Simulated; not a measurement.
**BN (F-43m):Ca_B-H (0), local modes and isotope shifts**

Aim: the vibrational modes that Ca_B-H brings to BN (F-43m) at charge 0. Model: a cell of 64 host atoms with 1 Ca put on a site of the host and 1 H added, relaxed beforehand.

Main program and level: unnamed code; plane-wave PAW DFT, r2SCAN; finite-displacement force constants among the atoms nearest to a defect, the others at rest.

**1. The structure**

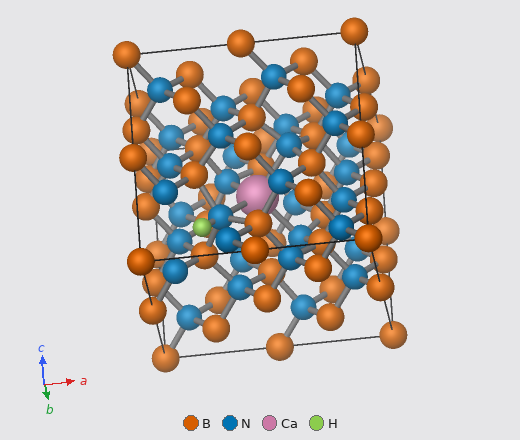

Start, viewed from a free direction; boron orange, nitrogen blue, calcium pink, hydrogen green. Bonds to atoms that aren't drawn are left out. Some periodic images of atoms are drawn too.

The cell holds 65 atoms: 31 B, 32 N, 1 Ca and 1 H. Cell: a = 7.219 Å, b = 7.219 Å, c = 7.219 Å, α = 90.0°, β = 90.0°, γ = 90.0°. It derives from BN (space group F-43m). Nearest the centre at fractional (0.500, 0.500, 0.500): Ca57 at 0.12 Å, N53 at 1.91 Å, N46 at 1.91 Å, N31 at 1.92 Å, N8 at 2.06 Å, B51 at 2.60 Å, B60 at 2.60 Å, B44 at 2.60 Å.

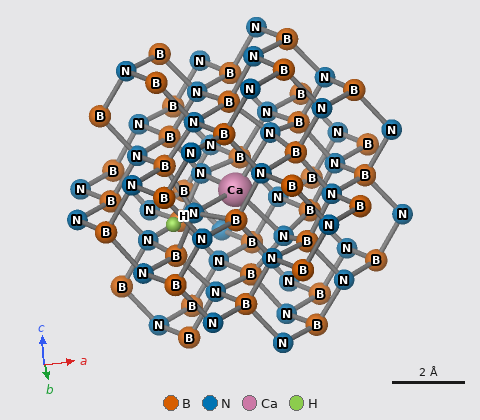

The atoms within 5 Å of the centre.

As a file:

```xyz
65
Lattice="7.2195 0.0000 0.0000 0.0000 0.0000 -7.2195 0.0000 7.2195 0.0000" Properties=species:S:1:pos:R:3 pbc="T T T"
B    -0.0026    0.0059   -0.0026
B    -0.0541    1.8097   -1.8065
B     1.8012    1.8097    0.0488
B     1.8012   -0.0456   -1.8065
N     0.8469    2.7325   -0.8522
N     0.8469    0.8554   -2.7293
N     2.7240    0.8554   -0.8521
N     2.4146    2.4230   -2.4198
B    -0.0188    3.6278    0.0135
B    -0.0007    5.4315   -1.8020
B     1.7968    5.4315   -0.0045
B     1.7297    3.6520   -1.7350
N     0.9005    6.3213   -0.9058
N     0.9033    4.5192   -2.7157
N     2.7104    4.5192   -0.9086
N     2.7135    6.3189   -2.7187
B    -0.0188   -0.0104   -3.6246
B    -0.0007    1.8052   -5.4283
B     1.7297    1.7382   -3.6487
B     1.7968    0.0077   -5.4283
N     0.9033    2.7189   -4.5160
N     0.9005    0.9090   -6.3181
N     2.7104    0.9118   -4.5160
N     2.7135    2.7220   -6.3157
B    -0.0073    3.6185   -3.6153
B    -0.0143    5.4263   -5.4231
B     1.7729    5.4613   -3.6692
B     1.7729    3.6724   -5.4581
N     0.8645    6.3555   -4.5220
N     0.8645    4.5252   -6.3523
N     2.5124    4.7221   -4.7189
N     2.7040    6.3541   -6.3509
B     3.6193   -0.0104    0.0135
B     3.6435    1.7382   -1.7350
B     5.4230    1.8052   -0.0045
B     5.4230    0.0077   -1.8020
N     4.5107    2.7189   -0.9086
N     4.5107    0.9118   -2.7157
N     6.3128    0.9090   -0.9057
N     6.3104    2.7220   -2.7187
B     3.6101    3.6185    0.0021
B     3.6640    5.4613   -1.7782
B     5.4178    5.4263    0.0090
B     5.4528    3.6724   -1.7782
N     4.5167    6.3555   -0.8698
N     4.7136    4.7221   -2.5177
N     6.3470    4.5252   -0.8698
N     6.3456    6.3541   -2.7093
B     3.6101    0.0012   -3.6153
B     3.6640    1.7814   -5.4581
B     5.4528    1.7814   -3.6692
B     5.4178   -0.0058   -5.4231
N     4.7137    2.5209   -4.7189
N     4.5167    0.8730   -6.3523
N     6.3470    0.8730   -4.5220
N     6.3456    2.7125   -6.3509
Ca    3.5369    3.5454   -3.5422
B     3.5702    5.4531   -5.4498
B     5.4446    5.4531   -3.5755
B     5.4446    3.5787   -5.4498
N     4.5067    6.3246   -4.5120
N     4.5067    4.5152   -6.3214
N     6.3161    4.5152   -4.5120
N     6.3161    6.3246   -6.3214
H     1.8562    1.8648   -1.8615
```

The cell's shortest repeat is 7.2 Å.

**2. Vibrational modes, charge 0**

Forces under small displacements give the force constants. A mode that lives on the defect needs only the atoms around it, at up to six displacements each.

The 5 atoms nearest to the defect's light atom are displaced in turn, the others stay at rest.

File phon.q0/input.yaml:

```yaml
crystal:
  lattice:
    - [7.21946078, 0.0, 0.0]
    - [0.0, 0.0, -7.21946078]
    - [0.0, 7.21946078, 0.0]
  atoms:
    - { symbol: B, position: [-0.00036439121, 0.00036673989, 0.00081198503] }
    - { symbol: B, position: [-0.00749046123, 0.25022597363, 0.25067015095] }
    - { symbol: B, position: [0.24949690872, -0.00675930208, 0.25067042979] }
    - { symbol: B, position: [0.24949695863, 0.25022624463, -0.00631332261] }
    - { symbol: "N", position: [0.11730535025, 0.11803590676, 0.37848987582] }
    - { symbol: "N", position: [0.11730561217, 0.37804470729, 0.11848028574] }
    - { symbol: "N", position: [0.37731581773, 0.11803498763, 0.11847936849] }
    - { symbol: "N", position: [0.33445342743, 0.3351780614, 0.3356215772] }
    - { symbol: B, position: [-0.00260721933, -0.0018766591, 0.50250456607] }
    - { symbol: B, position: [-0.00010102281, 0.24960662321, 0.75234001642] }
    - { symbol: B, position: [0.24887636064, 0.00062951423, 0.75234061484] }
    - { symbol: B, position: [0.23959151717, 0.24031989248, 0.50585130022] }
    - { symbol: "N", position: [0.12472857468, 0.12545987746, 0.87559606489] }
    - { symbol: "N", position: [0.12512046456, 0.3761631896, 0.62597256836] }
    - { symbol: "N", position: [0.37543184751, 0.12585065712, 0.62597358741] }
    - { symbol: "N", position: [0.37585481187, 0.37658582189, 0.87526250355] }
    - { symbol: B, position: [-0.00260679873, 0.50205864706, -0.00143386515] }
    - { symbol: B, position: [-0.00010161765, 0.75189486259, 0.25005185096] }
    - { symbol: B, position: [0.23959169467, 0.50540226914, 0.24076416408] }
    - { symbol: B, position: [0.24887705227, 0.75189559679, 0.00107330783] }
    - { symbol: "N", position: [0.12512059256, 0.62552726853, 0.37660829698] }
    - { symbol: "N", position: [0.12472821903, 0.87514982775, 0.12590517147] }
    - { symbol: "N", position: [0.37543218672, 0.62552806447, 0.1262959928] }
    - { symbol: "N", position: [0.37585599079, 0.87481653053, 0.37703088852] }
    - { symbol: B, position: [-0.00101671003, 0.50077550348, 0.50122061329] }
    - { symbol: B, position: [-0.00197865065, 0.75117431019, 0.75161845592] }
    - { symbol: B, position: [0.24557301934, 0.50824148258, 0.75647263315] }
    - { symbol: B, position: [0.24557299209, 0.75602798448, 0.50868692835] }
    - { symbol: "N", position: [0.11975237797, 0.62636086823, 0.88032638512] }
    - { symbol: "N", position: [0.11975203146, 0.87988402826, 0.62680539031] }
    - { symbol: "N", position: [0.34799919986, 0.65364113143, 0.65408620877] }
    - { symbol: "N", position: [0.37454434472, 0.87969186471, 0.88013521846] }
    - { symbol: B, position: [0.50132945918, -0.00187668893, -0.00143379032] }
    - { symbol: B, position: [0.50467341271, 0.2403202352, 0.2407649111] }
    - { symbol: B, position: [0.75116444323, 0.0006281013, 0.25005196451] }
    - { symbol: B, position: [0.75116445036, 0.24960682234, 0.00107284455] }
    - { symbol: "N", position: [0.6247976974, 0.12584873115, 0.37660784507] }
    - { symbol: "N", position: [0.6247979014, 0.37616281374, 0.12629474946] }
    - { symbol: "N", position: [0.87441830527, 0.12545906865, 0.12590505074] }
    - { symbol: "N", position: [0.87408741612, 0.37658524801, 0.37703019381] }
    - { symbol: B, position: [0.50004537538, -0.00028540264, 0.50122094096] }
    - { symbol: B, position: [0.50751124145, 0.24630356755, 0.7564727707] }
    - { symbol: B, position: [0.75044323605, -0.00124826895, 0.75161789787] }
    - { symbol: B, position: [0.75529734628, 0.24630324099, 0.50868613418] }
    - { symbol: "N", position: [0.62563043521, 0.12048179046, 0.88032566028] }
    - { symbol: "N", position: [0.65290786815, 0.34873323136, 0.65408276818] }
    - { symbol: "N", position: [0.87915407784, 0.12048173578, 0.62680575468] }
    - { symbol: "N", position: [0.87896160378, 0.37527542867, 0.8801346037] }
    - { symbol: B, position: [0.50004479193, 0.50077456948, 0.00015932361] }
    - { symbol: B, position: [0.50751238126, 0.75602764194, 0.24674782843] }
    - { symbol: B, position: [0.75529776768, 0.50824103492, 0.2467476032] }
    - { symbol: B, position: [0.75044253987, 0.75117284712, -0.00080420493] }
    - { symbol: "N", position: [0.65290966803, 0.65363779016, 0.34917736363] }
    - { symbol: "N", position: [0.62563024261, 0.87988239387, 0.12092533202] }
    - { symbol: "N", position: [0.87915385697, 0.6263602064, 0.12092527391] }
    - { symbol: "N", position: [0.8789618985, 0.8796906473, 0.37572128309] }
    - { symbol: Ca, position: [0.48991139111, 0.49064896034, 0.49109211277] }
    - { symbol: B, position: [0.49452654938, 0.75488311822, 0.75532839623] }
    - { symbol: B, position: [0.75415221316, 0.49525779249, 0.75532728182] }
    - { symbol: B, position: [0.75415276192, 0.75488227446, 0.4957032096] }
    - { symbol: "N", position: [0.62423917564, 0.6249705008, 0.87605016929] }
    - { symbol: "N", position: [0.62424014113, 0.87560481333, 0.62541581166] }
    - { symbol: "N", position: [0.87487438207, 0.62497171832, 0.62541682057] }
    - { symbol: "N", position: [0.87487455804, 0.87560568244, 0.87605104353] }
    - { symbol: H, position: [0.25710486651, 0.25784268592, 0.25830798998] }
  host:
    repeats: [2, 2, 2]
    atoms:
      - { symbol: B, position: [0.0, 0.0, 0.0] }
      - { symbol: B, position: [0.0, 0.5, 0.5] }
      # ... 6 more atoms of the perfect host
basis:
  ecutwfc: 500
  xc_grid: 2
hamiltonian:
  xc: r2scan
kpoints:
  mp_grid: { grid: [1, 1, 1] }
scf:
  occupations: { method: fermi_dirac, width: 0.01 }
  max_iter: 100
output: {}
checkpoint:
  read: "../q0.relax_smeared.run"
  write: "../phon.q0.run"
  compress: false
  write_wavefunctions: false
  write_every: 100000
phonons:
  supercell: [1, 1, 1]
  displaced_sites: [4, 5, 6, 7, 64]
```

Command:

```sh
$ dft run input.yaml --threads 4 --pin off --max-ram 8478MiB --backend cpu --events-out ev --progress --plain --runs-dir out
```

Numbers of over 12 decimals in the logs are rounded to 6 here.

Output:

```text
[... repeated set-up lines and file paths are left out, and long positions are rounded to six places ...]
Warning: the atoms were moved onto the symmetric positions of the space group found under crystal.symmetry.tolerance 1.0e-5 (fractional; [...]
Warning: basis.xc_grid 2: finite-displacement phonons take 5 at the least, and a number is run as typed, so the frequencies can be off [figures from the program's tests cut]
Warning: checkpoint.read: the run can stay near the saved state's solution: 8 site(s) moved relative to the saved geometry (max |Δs| = 3.734e-6 fractional); [...]
Engine: dft, aarch64-unknown-linux-gnu
Pseudopotentials: kind: paw
Pseudopotential: B, paw, valence charge 3, recommended cutoff 500 eV (meta_gga), B.paw
Pseudopotential: N, paw, valence charge 5, recommended cutoff 500 eV (meta_gga), N.paw
Pseudopotential: Ca, paw, valence charge 10, recommended cutoff 500 eV (meta_gga), Ca.paw
Pseudopotential: H, paw, valence charge 1, recommended cutoff 500 eV (meta_gga), H.paw
Functional definition: r2SCAN
  parameter k0 = 0.174
  parameter k1 = 0.065
  parameter a1 = 4.9479
  exchange = r2scan_x(k0 = k0, k1 = k1, a1 = a1)
  correlation = r2scan_c
Crystal: 65 atoms, lattice volume = 376.283 Å³
Basis set: ecut = 500 eV, 9627 PW (Γ), exchange–correlation on 108×108×108 points (8 copies of the dense FFT grid, shifted against one another)
Bands: 197, of which v1, the nominal top of the filled ones, is band 132 counted from 1 (131 counted from 0)
Symmetry: 2 space group operations
k-points: 1
Non-local potential: B, projectors of the file, l = 0: 2, l = 1: 2, l = 2: 1
Non-local potential: N, projectors of the file, l = 0: 2, l = 1: 2, l = 2: 1
Non-local potential: Ca, projectors of the file, l = 0: 3, l = 1: 2, l = 2: 2
Non-local potential: H, projectors of the file, l = 0: 2, l = 1: 1
PAW form: soft (Blöchl's): semilocal exchange-correlation on the pseudo side does not see the compensation charge
PAW frozen core: B, regenerated for the run's functional (the file was generated under x = pbe(κ = 0.804, μ = 0.219515), c = pbe(β = 0.066725))
PAW frozen core: N, regenerated for the run's functional (the file was generated under x = pbe(κ = 0.804, μ = 0.219515), c = pbe(β = 0.066725))
PAW frozen core: Ca, regenerated for the run's functional (the file was generated under x = pbe(κ = 0.804, μ = 0.219515), c = pbe(β = 0.066725))
PAW one-centre angular grid: B, 302 points (default); XC on 160 Gauss nodes
PAW one-centre angular grid: N, 302 points (default); XC on 160 Gauss nodes
PAW one-centre angular grid: Ca, 302 points (default); XC on 160 Gauss nodes
PAW one-centre angular grid: H, 302 points (default); XC on 160 Gauss nodes
Initial density: read from a saved state, or passed on in memory by an earlier SCF of this step, an earlier step, the calling program or the single point that the run made first, carried with its atoms to this geometry
Initial wavefunctions: pseudopotential atomic-orbital guess
Functional: x = r2scan, c = r2scan; τ floored in thin density (d = 2e-4 eV/Å³)
iter 1 solved again at ethr=2.73e-7 eV; its pass at ethr=3.10e-3 eV (dr2=7.20e-4 eV) is discarded
SCF iter   1: F=—  HF=-19074.776316 eV  |F-HF|=—  |Δ(HF+E_count)|=         —  Δρ=3.11e-6  dr2=1.65e-8  dr2_τ=1.34e-7  ethr=2.73e-7  ⟨swp⟩=10.0  Hψ=1716  notcnv=0
eigensolver tolerance schedule: the retry pair's looser diagonalisation over-reported the residual by 43666.56 of it (diagonalisation noise at an unbounded share of the residual, at the tolerance the schedule requests for it); [...]
preconditioner: auto → Resta (q_TF=auto, 2.572 Å⁻¹)  ε∞=3.7  [insulator: Δε(μ)=4.022 eV  Ē_g=19.000 eV  σ=0.010 eV  W_gap=1.00  n_scr=92 (ndim 8)  ℏωp=31.0 eV  f_vac=0.000  D(μ)=0.00/eV (n_scr^D=0)  ε∞_Penn≈3.7]
[...]
SCF 8 converged in 4 iterations: F = -19074.777171 eV  dr2 = 1.56e-12
[...]
SCF 9 converged in 7 iterations: F = -19074.777168 eV  dr2 = 7.64e-13
[...]
SCF 10 converged in 4 iterations: F = -19074.777173 eV  dr2 = 9.19e-13
[...]
SCF 11 converged in 7 iterations: F = -19074.777083 eV  dr2 = 3.00e-12
[...]
SCF 12 converged in 4 iterations: F = -19074.777071 eV  dr2 = 2.65e-12
[...]
SCF 13 converged in 7 iterations: F = -19074.777085 eV  dr2 = 2.91e-12
[...]
SCF 14 converged in 4 iterations: F = -19074.777069 eV  dr2 = 1.46e-12
[...]
SCF 15 converged in 7 iterations: F = -19074.777105 eV  dr2 = 1.06e-12
[...]
SCF 16 converged in 4 iterations: F = -19074.777122 eV  dr2 = 2.18e-12
[...]
SCF 17 converged in 7 iterations: F = -19074.777105 eV  dr2 = 1.02e-12
[...]
SCF 18 converged in 4 iterations: F = -19074.777122 eV  dr2 = 2.23e-12
[...]
SCF 19 converged in 7 iterations: F = -19074.777116 eV  dr2 = 1.91e-12
[...]
SCF 20 converged in 4 iterations: F = -19074.777132 eV  dr2 = 2.37e-12
SCF converged after 2 iterations
Free energy (F): -19074.777240 eV
Harris-Foulkes:  -19074.777240 eV  (|F-HF|=7.28e-12)
Internal energy: -19074.777240 eV  (E = F + TS)
E sigma→0 (E₀):  -19074.777240 eV
Fermi energy:    14.169214 eV
--- Per-component energies (eV) ---
  E_band       = 752.682539
  E_kinetic    = 6286.327738
  E_local      = -6075.985144  (includes V_loc(G=0)·N_el)
  E_nonlocal   = 1854.647447
  E_hartree    = 1773.058517
  E_xc         = -3089.033330
  E_vxc        = -4283.629858  (∫ρ·V_xc dr)
  E_paw        = -7496.326713  (= ΣΔE_a)
  E_vpaw       = -810.222481  (= ΣTr[D̂ρ^β])
  E_aug_tail   = 0.000057  (compensation charges beyond the density's cutoff)
  E_vtau       = 235.427746  (kinetic-family band-sum trace: ∫τ·v_τ [+ j·A + Jᵃ·Aᵃ] dr)
  E_ewald      = -12325.727376
  E_core_change = -1.738436  (= ΣΔE_core)
  E_smearing   = -0.000000  (= −TS)
  E_closure    = -0.000000  (closes the sum)
  Σ components = -19074.777240   (vs F -19074.777240, Δ=0.00e0)
--- Forces (eV/Å), atoms counted from 1 ---
  atom   1  B     -0.00003025     0.00007665     0.00003025
  atom   2  B      0.00063755     0.00055204    -0.00051807
  [... 5 atoms left out ...]
  atom   8  N      0.00246103     0.00324990    -0.00246103
  [... 22 atoms left out ...]
  atom  31  N      0.00117660    -0.00005498     0.00010816
  [... 12 atoms left out ...]
  atom  44  B     -0.00023762     0.00004767    -0.00039756
  [... 1 atom left out ...]
  atom  46  N     -0.00010816    -0.00005498    -0.00117660
  [... 3 atoms left out ...]
  atom  50  B      0.00006460     0.00045563     0.00025846
  atom  51  B     -0.00025846     0.00045563    -0.00006460
  [... 1 atom left out ...]
  atom  53  N     -0.00007413     0.00126204     0.00007413
  [... 3 atoms left out ...]
  atom  57  Ca    -0.00022185    -0.00029324     0.00022185
  [... 1 atom left out ...]
  atom  59  B     -0.00009518    -0.00018555    -0.00042410
  atom  60  B     -0.00009374     0.00035516     0.00009374
  [... 5 atoms left out ...]
  max |Σ_I F_I| component: 9.17e-3 eV/Å
--- Band table (eV) ---
  k-point 0: bands = ["-26.5892", "-10.2918", "-9.4178", "-8.6074", [... 189 left out ...] "24.7825", "24.7825", "24.8537", "25.1643"]
--- Phonons: 18 displaced members + reference (amplitude 0.0025 Å, Σ member SCF iterations 99) ---
  symmetry images taken by strict's conditions (phonons.symmetry_images: auto; settled by no image being taken that strict refuses)
  force constants formed among 5 of 65 sites (N 4, N 5, N 6, N 7, H 64); the other 60 at rest. The modes move the named sites alone.
  the frequencies, the zero-point energy and the sums are of the block with the acoustic sum rule laid on its rows. Row sums over every site: 3.6e-2 eV/Å² at the most
  transpose residual: 1.7e-4 eV/Å²
  largest component of a force at the reference: 3.5e-3 eV/Å on a named site, 1.3e-3 eV/Å on a site at rest
  frequencies among the named sites at Γ of the cell (cm⁻¹): 752.42 752.49 764.92 793.90 793.91 823.18 823.21 844.17 858.05 996.30 996.31 1118.87 1325.26 1325.38 3915.98
  unstable modes among the named sites: 0
  frequencies as built, with no sum rule (cm⁻¹): 752.71 752.83 764.89 793.89 794.02 823.38 823.48 844.51 858.32 996.37 996.49 1119.05 1325.40 1325.40 3916.02
  zero-point energy: 1.046697 eV/cell   skipped modes (ω ≤ 0): 0
  not written: the harmonic force-constant file, the file of eigenvectors (these modes' are written with the force constants), the density of states and the dispersion, which are of every site
```

The job ended after 65 s (4 threads of Arm Neoverse V1, shared host; peak memory 0.73 GiB; 4.2 min of CPU time).

Reading the cycles: dr2 is the Hartree energy of the density residual (eV), the measure of convergence; HF is the Harris–Foulkes estimate of the energy, which meets the free energy F at convergence.

Frequencies (cm⁻¹): 752, 752, 765, 794, 794, 823, 823, 844, 858, 996, 996, 1119, 1325, 1325, 3916.

The highest modes, neighbours within 0.3 cm⁻¹ together, with the atoms that hold the largest share of the mass-weighted motion:

```tsv
mode (cm⁻¹)	modes	mostly on	share
3916	1	H65	0.94
1325	2	H65	0.96
1119	1	4 N atoms	0.98
996	2	4 N atoms	0.97
858	1	4 N atoms	1.00
844	1	4 N atoms	0.96
823	2	3 N atoms	0.99
794	2	4 N atoms	1.00
```

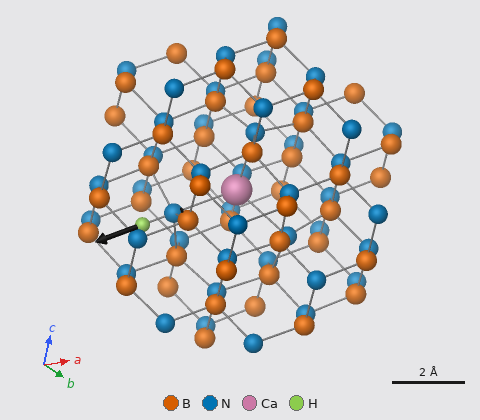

Displacements in the mode at 3916 cm⁻¹; arrows are exaggerated.

The same force constants with one atom's mass changed (harmonic; one of equivalent atoms and modes; a selection: the three modes with most weight on each atom were tried, and rows pass where the shift fits the atom's share). 0.113 u is the muon, whose zero-point motion makes the harmonic value poor.

```tsv
atom	mass (u)	new mass (u)	mode (cm⁻¹)	with the new mass (cm⁻¹)	old over new
H65	1.008	0.113	3916	11386	0.344
H65	1.008	0.113	1325	3919	0.338
H65	1.008	2.014	3916	2854	1.372
H65	1.008	3.016	3916	2405	1.628
N5	14.007	15.000	996	979	1.018
N8	14.007	15.000	844	826	1.022
N5	14.007	15.000	823	807	1.020
N5	14.007	15.000	794	784	1.012
N8	14.007	15.000	752	733	1.027
```

**3. What came out**

- atoms displaced: 5
- highest modes: 3916, 1325 (2 modes), 1119, 996 (2 modes) cm⁻¹
- highest mode lies on: H65, share 0.94

The highest mode among the displaced atoms lies at 3916 cm⁻¹, with a share of 0.94 on H65. More than 3 % above the host's highest zone-centre mode (1274 cm⁻¹, from a linear-response run of the host's unit cell, which may be at another functional or a lower cutoff, so it is good to some per cent) lie 3916 cm⁻¹ (H65), 1325 cm⁻¹ (2 modes, H65). A mode above the host's spectrum can't spread into the crystal, and holding atoms can only lower the highest mode, so that one is local unless the host has higher modes off the zone centre. In the relaxed cell the nearest neighbours of H65 are N8 at 0.97 Å, N5 at 1.67 Å and N6 at 1.67 Å. Deuterium moves the 3916 cm⁻¹ mode to 2854 cm⁻¹, a ratio of 1.372 against √2 = 1.414 for a hydrogen on a fixed wall. These values are harmonic: anharmonicity lowers a free stretch of hydrogen by some per cent, and for hydrogen in a short hydrogen bond or a bridge it is much larger. Limits: harmonic modes at zero temperature, the far atoms held, one cell of 65 atoms sampled at the zone centre, and r2SCAN's own bond lengths, which move frequencies by a few per cent. The run warns that the grid of the exchange–correlation energy is coarse for finite displacements.

[Logs are printed without paths, hosts, clocks, repeated set-up lines and the standing remarks that a program may print on its own settings, such as how far it seeks lower states.]

[Hosts, paths, dates, database ids (printed as entryN), source tags and the programs' standing remarks are cut or masked in the printed files.]

[For some hosts the program warned that the k-mesh of the response run may be too coarse for force constants and the static dielectric constant; such warnings are not shown here.]
